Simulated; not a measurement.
# Run report: W4N, geometry relaxation (part 1 of 3)

The run: geometry relaxation of W4N (P1, 10 atoms in the cell). Method and program: DFT PBE, scalar-relativistic, plane waves, PAW.

The structure was made by a generator, so it may or may not be a known phase. The run did not end well.

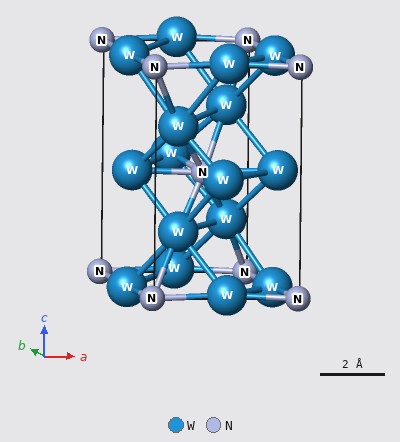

**Figure 1.** The structure as given in the input (ball-and-stick view of the cell of the calculation, seen slightly off an axis). Near neighbours in the crystal (not all of them lie inside the picture): W has 2 N at 2.12 to 2.58 Å and 6 W at 2.32 to 2.97 Å; N has 8 W at 2.12 to 2.58 Å.

**Input**
```yaml
crystal:
  lattice:
    - [-2.660891425, 2.6763162163, 2.6212916696]
    - [2.6430249018, -2.7369468432, 2.6640557733]
    - [5.2492117431, 5.3585584758, -0.0784971501]
  atoms:
    - { symbol: W, position: [0.2586159075, 0.269684778, 0.2585137136] }
    - { symbol: W, position: [0.7651254246, 0.7767138288, 0.7483342625] }
    - { symbol: W, position: [0.5141511709, 1.0376624422, 1.0116664927] }
    - { symbol: W, position: [1.0221118762, 0.5008795178, 0.4981189005] }
    - { symbol: W, position: [0.7589055571, 0.737780863, 0.2601817276] }
    - { symbol: W, position: [0.2430683869, 0.2441353353, 0.7166283284] }
    - { symbol: W, position: [0.9776278542, 0.4540710119, -0.000822645] }
    - { symbol: W, position: [0.4663514115, 0.9959281114, 0.5148393131] }
    - { symbol: "N", position: [0.5109282121, 0.4965528203, 0.4888093003] }
    - { symbol: "N", position: [-0.0168858012, -0.0134087086, 0.0037306063] }
basis:
  ecutwfc: 420
kpoints:
  mp_grid: { grid: [6, 6, 4] }
hamiltonian:
  xc: pbe
scf:
  occupations: { method: gaussian, width: 0.2 }
  lower_state_search: "off"
output:
  forces: true
  stress: true
  eigenvalues: true
relax:
  adjacent_minimum: "off"
  f_tol: 0.025
  max_steps: 60
  cell: { stress_tol: 0.25 }
```

Machine: 1 thread of Intel Xeon (Granite Rapids), 32 GiB of memory available, shared host.

Launch command:
```bash
dft run input.yaml --threads 1 --pin off --max-ram 2560MiB --backend cpu --events-out ev --progress --plain --runs-dir out
```

**Log**
```
Engine: dft, x86_64-unknown-linux-gnu
Pseudopotentials: kind: paw
Pseudopotential: W, paw, valence charge 14, recommended cutoff 420 eV (normal), W.paw
Pseudopotential: N, paw, valence charge 5, recommended cutoff 420 eV (normal), N.paw
Functional definition: PBE
  parameter kappa = 0.804
  parameter beta = 0.06672455060314922
  exchange = pbe_x(kappa = kappa, mu = beta*pi^2/3)
  correlation = pbe_c(beta = beta)
Crystal: 10 atoms, lattice volume = 150.180 Å³
Basis set: ecut = 420 eV, 2945 PW (Γ), exchange–correlation on 64×64×108 points (8 copies of the dense FFT grid, shifted against one another)
Bands: 74, of which v1, the nominal top of the filled ones, is band 61 counted from 1 (60 counted from 0)
Symmetry: 1 space group operations
Space group: P1 (ITA 1), of the structure as read, at distance tolerance 5.3e-5 Å
k-points: 76 of 144 (time reversal used)
Non-local potential: W, projectors of the file, l = 0: 3, l = 1: 2, l = 2: 2, l = 3: 1
Non-local potential: N, projectors of the file, l = 0: 2, l = 1: 2, l = 2: 1
PAW form: soft (Blöchl's): semilocal exchange-correlation on the pseudo side does not see the compensation charge
PAW one-centre angular grid: W, 590 points (default); XC on 64 Gauss nodes
PAW one-centre angular grid: N, 110 points (default); XC on 64 Gauss nodes
Initial density: superposition of atomic densities (neutral atoms: chi_scale 0, normalization atom), corrected by the library's trained network
Initial wavefunctions: pseudopotential atomic-orbital guess
Functional: x = pbe(κ = 0.804, μ = 0.2195149727645171), c = pbe(β = 0.06672455060314922)
SCF iter   1: F=—  HF=-83833.120099 eV  |F-HF|=—  |Δ(HF+E_count)|=         —  Δρ=8.96e-3  dr2=2.27e-1  ethr=1.77e-3  ⟨swp⟩=4.4  Hψ=20803  notcnv=0
preconditioner: auto → Kerker (q_TF=auto, 2.635 Å⁻¹)  [metal: Δε(μ)=0.005 eV  Ē_g=6.127 eV  σ=0.200 eV  W_gap=0.01  n_scr=42 (ndim 8)  ℏωp=23.1 eV  f_vac=0.000  D(μ)=7.17/eV (n_scr^D=70)]
SCF iter   2: F=—  HF=-83833.102198 eV  |F-HF|=—  |Δ(HF+E_count)|=   1.79e-2  Δρ=4.74e-3  dr2=7.14e-2  ethr=1.86e-4  ⟨swp⟩=1.0  Hψ=6536  notcnv=0
SCF iter   3: F=—  HF=-83833.095497 eV  |F-HF|=—  |Δ(HF+E_count)|=   6.70e-3  Δρ=8.34e-4  dr2=2.41e-3  ethr=5.86e-5  ⟨swp⟩=2.3  Hψ=6677  notcnv=0
SCF iter   4: F=—  HF=-83833.095161 eV  |F-HF|=—  |Δ(HF+E_count)|=   3.37e-4  Δρ=2.89e-4  dr2=2.04e-4  ethr=1.97e-6  ⟨swp⟩=2.0  Hψ=7497  notcnv=0
SCF iter   5: F=—  HF=-83833.095125 eV  |F-HF|=—  |Δ(HF+E_count)|=   3.56e-5  Δρ=6.68e-5  dr2=7.90e-6  ethr=1.67e-7  ⟨swp⟩=2.0  Hψ=7489  notcnv=0
SCF iter   6: F=—  HF=-83833.095093 eV  |F-HF|=—  |Δ(HF+E_count)|=   3.25e-5  Δρ=1.84e-5  dr2=5.27e-7  ethr=6.48e-9  ⟨swp⟩=2.0  Hψ=7806  notcnv=0
SCF iter   7: F=-83833.095093 eV  HF=-83833.095093 eV  |F-HF|=2.80e-8  |Δ(HF+E_count)|=   3.36e-9  Δρ=6.28e-6  dr2=5.29e-8  ethr=8.20e-11  ⟨swp⟩=10.8  Hψ=23156  notcnv=0
SCF 1 converged in 7 iterations: F = -83833.095093 eV  dr2 = 5.29e-8
  greatest PAW one-centre occupation: 0.999 electrons in one spin orbital (limit 2), on the W atom at site 4 (counted from 0), in its partial waves of l = 0
relax step   1: F+E_penalty+E_count = -83833.09509254 eV  Δ(F+E_penalty+E_count) = +0.000e0 eV  max|allowed force component| = 3.889e0 eV/Å  Δτ_max = 0.0000 Å  P = +10.452 GPa  Ω = 150.180 Å³  (7 SCF iters, dr2 threshold 1.00e-7 eV, accepted)
Crystal: 10 atoms, lattice volume = 153.797 Å³
Basis set: ecut = 420 eV, 2993 PW (Γ), exchange–correlation on 64×64×108 points (8 copies of the dense FFT grid, shifted against one another)
Initial density: handed on by an earlier stage of this run
Initial wavefunctions: those handed on with the density
iter 1 solved again at ethr=2.80e-3 eV; its pass at ethr=3.10e-3 eV (dr2=3.42e0 eV) is discarded
SCF iter   1: F=—  HF=-83835.010881 eV  |F-HF|=—  |Δ(HF+E_count)|=         —  Δρ=3.02e-2  dr2=3.43e0  ethr=2.80e-3  ⟨swp⟩=1.0  Hψ=29077  notcnv=0
preconditioner: auto → Kerker (q_TF=auto, 2.625 Å⁻¹)  [metal: Δε(μ)=0.004 eV  Ē_g=5.931 eV  σ=0.200 eV  W_gap=0.01  n_scr=42 (ndim 8)  ℏωp=22.8 eV  f_vac=0.000  D(μ)=8.23/eV (n_scr^D=82)]
SCF iter   2: F=—  HF=-83834.731467 eV  |F-HF|=—  |Δ(HF+E_count)|=   2.79e-1  Δρ=1.64e-2  dr2=1.05e0  ethr=2.80e-3  ⟨swp⟩=1.0  Hψ=5624  notcnv=0
SCF iter   3: F=—  HF=-83834.598361 eV  |F-HF|=—  |Δ(HF+E_count)|=   1.33e-1  Δρ=1.83e-3  dr2=9.48e-3  ethr=8.61e-4  ⟨swp⟩=2.0  Hψ=6757  notcnv=0
SCF iter   4: F=—  HF=-83834.596701 eV  |F-HF|=—  |Δ(HF+E_count)|=   1.66e-3  Δρ=5.62e-4  dr2=6.14e-4  ethr=7.77e-6  ⟨swp⟩=2.0  Hψ=7766  notcnv=0
SCF iter   5: F=—  HF=-83834.596629 eV  |F-HF|=—  |Δ(HF+E_count)|=   7.21e-5  Δρ=2.25e-4  dr2=9.60e-5  ethr=5.03e-7  ⟨swp⟩=2.0  Hψ=7889  notcnv=0
SCF iter   6: F=—  HF=-83834.596615 eV  |F-HF|=—  |Δ(HF+E_count)|=   1.38e-5  Δρ=4.79e-5  dr2=3.48e-6  ethr=7.87e-8  ⟨swp⟩=2.0  Hψ=7820  notcnv=0
SCF iter   7: F=-83834.596615 eV  HF=-83834.596615 eV  |F-HF|=5.44e-8  |Δ(HF+E_count)|=   4.01e-8  Δρ=1.19e-5  dr2=2.56e-7  ethr=8.20e-10  ⟨swp⟩=9.2  Hψ=24144  notcnv=0
SCF 2 converged in 7 iterations: F = -83834.596615 eV  dr2 = 2.56e-7
  greatest PAW one-centre occupation: 1.000 electrons in one spin orbital (limit 2), on the W atom at site 1 (counted from 0), in its partial waves of l = 0
relax step   2: F+E_penalty+E_count = -83834.59661541 eV  Δ(F+E_penalty+E_count) = -1.502e0 eV  max|allowed force component| = 1.159e0 eV/Å  Δτ_max = 0.1948 Å  P = -2.908 GPa  Ω = 153.797 Å³  energy of the carried Pulay correction = -3.916e-3 eV  (7 SCF iters, dr2 threshold 1.00e-6 eV, accepted)
Crystal: 10 atoms, lattice volume = 152.816 Å³
Basis set: ecut = 420 eV, 2973 PW (Γ), exchange–correlation on 64×64×108 points (8 copies of the dense FFT grid, shifted against one another)
iter 1 solved again at ethr=5.45e-4 eV; its pass at ethr=3.10e-3 eV (dr2=6.65e-1 eV) is discarded
SCF iter   1: F=—  HF=-83836.163833 eV  |F-HF|=—  |Δ(HF+E_count)|=         —  Δρ=2.62e-2  dr2=6.69e-1  ethr=5.45e-4  ⟨swp⟩=1.0  Hψ=28763  notcnv=0
preconditioner: auto → Kerker (q_TF=auto, 2.628 Å⁻¹)  [metal: Δε(μ)=0.017 eV  Ē_g=5.961 eV  σ=0.200 eV  W_gap=0.05  n_scr=42 (ndim 8)  ℏωp=22.9 eV  f_vac=0.000  D(μ)=8.19/eV (n_scr^D=82)]
SCF iter   2: F=—  HF=-83836.109466 eV  |F-HF|=—  |Δ(HF+E_count)|=   5.44e-2  Δρ=1.53e-2  dr2=2.36e-1  ethr=5.45e-4  ⟨swp⟩=1.0  Hψ=5624  notcnv=0
SCF iter   3: F=—  HF=-83836.082878 eV  |F-HF|=—  |Δ(HF+E_count)|=   2.66e-2  Δρ=1.48e-3  dr2=1.97e-3  ethr=1.94e-4  ⟨swp⟩=2.9  Hψ=9957  notcnv=0
SCF iter   4: F=—  HF=-83836.082975 eV  |F-HF|=—  |Δ(HF+E_count)|=   9.71e-5  Δρ=3.10e-4  dr2=1.35e-4  ethr=1.61e-6  ⟨swp⟩=2.0  Hψ=7938  notcnv=0
SCF iter   5: F=—  HF=-83836.082963 eV  |F-HF|=—  |Δ(HF+E_count)|=   1.27e-5  Δρ=8.51e-5  dr2=1.08e-5  ethr=1.11e-7  ⟨swp⟩=2.0  Hψ=7815  notcnv=0
SCF iter   6: F=-83836.082962 eV  HF=-83836.082962 eV  |F-HF|=3.54e-7  |Δ(HF+E_count)|=   4.28e-7  Δρ=1.90e-5  dr2=8.10e-7  ethr=8.20e-10  ⟨swp⟩=9.3  Hψ=25988  notcnv=0
SCF 3 converged in 6 iterations: F = -83836.082962 eV  dr2 = 8.10e-7
  greatest PAW one-centre occupation: 1.000 electrons in one spin orbital (limit 2), on the W atom at site 4 (counted from 0), in its partial waves of l = 0
relax step   3: F+E_penalty+E_count = -83836.08296203 eV  Δ(F+E_penalty+E_count) = -1.486e0 eV  max|allowed force component| = 1.246e0 eV/Å  Δτ_max = 0.2000 Å  P = -5.324 GPa  Ω = 152.816 Å³  energy of the carried Pulay correction = -2.863e-3 eV  (6 SCF iters, dr2 threshold 1.00e-6 eV, accepted)
Crystal: 10 atoms, lattice volume = 149.402 Å³
Basis set: ecut = 420 eV, 2929 PW (Γ), exchange–correlation on 64×64×108 points (8 copies of the dense FFT grid, shifted against one another)
iter 1 solved again at ethr=6.94e-4 eV; its pass at ethr=3.10e-3 eV (dr2=8.47e-1 eV) is discarded
SCF iter   1: F=—  HF=-83838.677408 eV  |F-HF|=—  |Δ(HF+E_count)|=         —  Δρ=2.82e-2  dr2=8.50e-1  ethr=6.94e-4  ⟨swp⟩=1.0  Hψ=29308  notcnv=0
preconditioner: auto → Kerker (q_TF=auto, 2.638 Å⁻¹)  [metal: Δε(μ)=0.008 eV  Ē_g=6.026 eV  σ=0.200 eV  W_gap=0.02  n_scr=42 (ndim 8)  ℏωp=23.1 eV  f_vac=0.000  D(μ)=8.01/eV (n_scr^D=82)]
SCF iter   2: F=—  HF=-83838.600320 eV  |F-HF|=—  |Δ(HF+E_count)|=   7.71e-2  Δρ=1.63e-2  dr2=2.86e-1  ethr=6.94e-4  ⟨swp⟩=1.0  Hψ=5624  notcnv=0
SCF iter   3: F=—  HF=-83838.561654 eV  |F-HF|=—  |Δ(HF+E_count)|=   3.87e-2  Δρ=1.66e-3  dr2=3.28e-3  ethr=2.35e-4  ⟨swp⟩=2.9  Hψ=9572  notcnv=0
SCF iter   4: F=—  HF=-83838.561436 eV  |F-HF|=—  |Δ(HF+E_count)|=   2.19e-4  Δρ=4.80e-4  dr2=2.38e-4  ethr=2.69e-6  ⟨swp⟩=2.0  Hψ=7780  notcnv=0
SCF iter   5: F=—  HF=-83838.561389 eV  |F-HF|=—  |Δ(HF+E_count)|=   4.62e-5  Δρ=9.79e-5  dr2=1.70e-5  ethr=1.95e-7  ⟨swp⟩=2.0  Hψ=7839  notcnv=0
SCF iter   6: F=—  HF=-83838.561388 eV  |F-HF|=—  |Δ(HF+E_count)|=   1.42e-6  Δρ=2.11e-5  dr2=1.15e-6  ethr=1.39e-8  ⟨swp⟩=2.0  Hψ=7771  notcnv=0
SCF iter   7: F=-83838.561388 eV  HF=-83838.561388 eV  |F-HF|=1.63e-8  |Δ(HF+E_count)|=   1.45e-7  Δρ=4.68e-6  dr2=3.68e-8  ethr=8.20e-10  ⟨swp⟩=7.8  Hψ=22006  notcnv=0
SCF 4 converged in 7 iterations: F = -83838.561388 eV  dr2 = 3.68e-8
  greatest PAW one-centre occupation: 1.000 electrons in one spin orbital (limit 2), on the W atom at site 0 (counted from 0), in its partial waves of l = 0
relax step   4: F+E_penalty+E_count = -83838.56138775 eV  Δ(F+E_penalty+E_count) = -2.478e0 eV  max|allowed force component| = 1.852e0 eV/Å  Δτ_max = 0.2000 Å  P = -6.180 GPa  Ω = 149.402 Å³  energy of the carried Pulay correction = +8.547e-4 eV  (7 SCF iters, dr2 threshold 1.00e-6 eV, accepted)
Crystal: 10 atoms, lattice volume = 144.452 Å³
Basis set: ecut = 420 eV, 2837 PW (Γ), exchange–correlation on 64×64×108 points (8 copies of the dense FFT grid, shifted against one another)
iter 1 solved again at ethr=6.37e-4 eV; its pass at ethr=3.10e-3 eV (dr2=7.77e-1 eV) is discarded
SCF iter   1: F=—  HF=-83840.849949 eV  |F-HF|=—  |Δ(HF+E_count)|=         —  Δρ=2.72e-2  dr2=7.81e-1  ethr=6.37e-4  ⟨swp⟩=1.0  Hψ=31851  notcnv=0
preconditioner: auto → Kerker (q_TF=auto, 2.653 Å⁻¹)  [metal: Δε(μ)=0.004 eV  Ē_g=6.210 eV  σ=0.200 eV  W_gap=0.01  n_scr=42 (ndim 8)  ℏωp=23.5 eV  f_vac=0.000  D(μ)=7.91/eV (n_scr^D=80)]
SCF iter   2: F=—  HF=-83840.751966 eV  |F-HF|=—  |Δ(HF+E_count)|=   9.80e-2  Δρ=1.55e-2  dr2=2.69e-1  ethr=6.37e-4  ⟨swp⟩=1.0  Hψ=5624  notcnv=0
SCF iter   3: F=—  HF=-83840.702341 eV  |F-HF|=—  |Δ(HF+E_count)|=   4.96e-2  Δρ=1.76e-3  dr2=4.89e-3  ethr=2.20e-4  ⟨swp⟩=2.6  Hψ=8704  notcnv=0
SCF iter   4: F=—  HF=-83840.701700 eV  |F-HF|=—  |Δ(HF+E_count)|=   6.41e-4  Δρ=5.89e-4  dr2=4.74e-4  ethr=4.01e-6  ⟨swp⟩=2.2  Hψ=8417  notcnv=0
SCF iter   5: F=—  HF=-83840.701599 eV  |F-HF|=—  |Δ(HF+E_count)|=   1.00e-4  Δρ=1.16e-4  dr2=2.47e-5  ethr=3.89e-7  ⟨swp⟩=2.0  Hψ=7732  notcnv=0
SCF iter   6: F=—  HF=-83840.701597 eV  |F-HF|=—  |Δ(HF+E_count)|=   2.65e-6  Δρ=2.75e-5  dr2=1.54e-6  ethr=2.02e-8  ⟨swp⟩=2.0  Hψ=7677  notcnv=0
SCF iter   7: F=-83840.701597 eV  HF=-83840.701597 eV  |F-HF|=6.20e-8  |Δ(HF+E_count)|=   9.52e-8  Δρ=8.94e-6  dr2=1.32e-7  ethr=8.20e-10  ⟨swp⟩=9.5  Hψ=22855  notcnv=0
SCF 5 converged in 7 iterations: F = -83840.701597 eV  dr2 = 1.32e-7
  greatest PAW one-centre occupation: 0.999 electrons in one spin orbital (limit 2), on the W atom at site 0 (counted from 0), in its partial waves of l = 0
relax step   5: F+E_penalty+E_count = -83840.70159663 eV  Δ(F+E_penalty+E_count) = -2.140e0 eV  max|allowed force component| = 1.301e0 eV/Å  Δτ_max = 0.2000 Å  P = -2.878 GPa  Ω = 144.452 Å³  energy of the carried Pulay correction = +6.397e-3 eV  (7 SCF iters, dr2 threshold 1.00e-6 eV, accepted)
Crystal: 10 atoms, lattice volume = 139.664 Å³
Basis set: ecut = 420 eV, 2735 PW (Γ), exchange–correlation on 64×64×108 points (8 copies of the dense FFT grid, shifted against one another)
iter 1 solved again at ethr=7.90e-4 eV; its pass at ethr=3.10e-3 eV (dr2=9.63e-1 eV) is discarded
SCF iter   1: F=—  HF=-83841.727490 eV  |F-HF|=—  |Δ(HF+E_count)|=         —  Δρ=2.75e-2  dr2=9.72e-1  ethr=7.90e-4  ⟨swp⟩=1.0  Hψ=32128  notcnv=0
preconditioner: auto → Kerker (q_TF=auto, 2.667 Å⁻¹)  [metal: Δε(μ)=0.004 eV  Ē_g=6.392 eV  σ=0.200 eV  W_gap=0.01  n_scr=38 (ndim 8)  ℏωp=23.9 eV  f_vac=0.000  D(μ)=7.95/eV (n_scr^D=80)]
SCF iter   2: F=—  HF=-83841.580823 eV  |F-HF|=—  |Δ(HF+E_count)|=   1.47e-1  Δρ=1.57e-2  dr2=3.42e-1  ethr=7.90e-4  ⟨swp⟩=1.0  Hψ=5624  notcnv=0
SCF iter   3: F=—  HF=-83841.498704 eV  |F-HF|=—  |Δ(HF+E_count)|=   8.21e-2  Δρ=1.85e-3  dr2=5.63e-3  ethr=2.80e-4  ⟨swp⟩=2.0  Hψ=7148  notcnv=0
SCF iter   4: F=—  HF=-83841.497625 eV  |F-HF|=—  |Δ(HF+E_count)|=   1.08e-3  Δρ=5.52e-4  dr2=4.23e-4  ethr=4.62e-6  ⟨swp⟩=2.0  Hψ=8319  notcnv=0
SCF iter   5: F=—  HF=-83841.497540 eV  |F-HF|=—  |Δ(HF+E_count)|=   8.49e-5  Δρ=1.12e-4  dr2=2.15e-5  ethr=3.46e-7  ⟨swp⟩=2.0  Hψ=7726  notcnv=0
SCF iter   6: F=—  HF=-83841.497539 eV  |F-HF|=—  |Δ(HF+E_count)|=   1.30e-6  Δρ=2.81e-5  dr2=1.58e-6  ethr=1.76e-8  ⟨swp⟩=2.0  Hψ=7193  notcnv=0
SCF iter   7: F=-83841.497538 eV  HF=-83841.497539 eV  |F-HF|=4.05e-8  |Δ(HF+E_count)|=   1.31e-7  Δρ=7.79e-6  dr2=9.51e-8  ethr=8.20e-10  ⟨swp⟩=10.0  Hψ=23203  notcnv=0
SCF 6 converged in 7 iterations: F = -83841.497538 eV  dr2 = 9.51e-8
  greatest PAW one-centre occupation: 0.999 electrons in one spin orbital (limit 2), on the W atom at site 3 (counted from 0), in its partial waves of l = 0
relax step   6: F+E_penalty+E_count = -83841.49753846 eV  Δ(F+E_penalty+E_count) = -7.959e-1 eV  max|allowed force component| = 1.696e0 eV/Å  Δτ_max = 0.1935 Å  P = +4.493 GPa  Ω = 139.664 Å³  energy of the carried Pulay correction = +1.194e-2 eV  (7 SCF iters, dr2 threshold 1.00e-6 eV, accepted)
Crystal: 10 atoms, lattice volume = 140.817 Å³
Basis set: ecut = 420 eV, 2757 PW (Γ), exchange–correlation on 64×64×108 points (8 copies of the dense FFT grid, shifted against one another)
iter 1 solved again at ethr=4.83e-4 eV; its pass at ethr=3.10e-3 eV (dr2=5.89e-1 eV) is discarded
```

The PBE cell relaxation behind this (10 atoms in its input) was stopped at its time limit after 9.8 min of wall time on one thread of Intel Xeon 6975P-C (Granite Rapids). The machine was shared, so the time is rough. The program was a development build.
